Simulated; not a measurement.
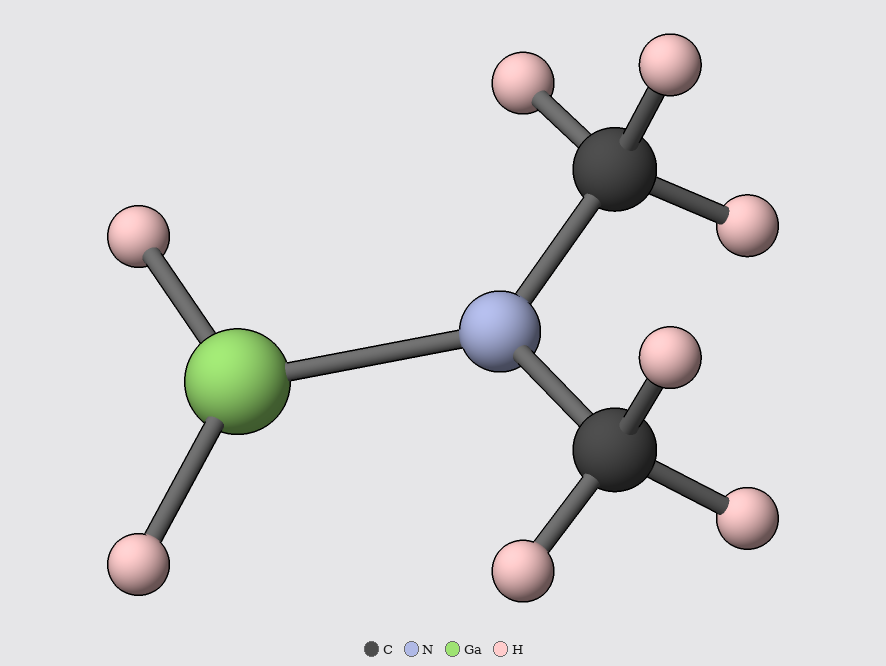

Harmonic vibrations computed with RKS PBE0-D4/def2-TZVP at a stationary point of the same level.

> Is this a minimum or a saddle point?

A minimum: no imaginary frequency, and the lowest mode lies at 183 cm⁻¹.

> How many vibrational modes are there, and where do they lie?

30 modes: 183, 230, 238, 290, 298, 325, 509, 576, 586, 723, 1026, 1088, 1117, 1163, 1240, 1306, 1439, 1463, 1469, 1477, 1497, 1516, 1994, 1999, 2975, 2981, 3011, 3020, 3114, 3116 cm⁻¹.

A run of the PBE0-D4/def2-TZVP vibrational analysis behind this (12 atoms in its input) took 2.8 min on 4 threads of Arm Neoverse V1. The host was shared, so the time is rough. The program was a development build.
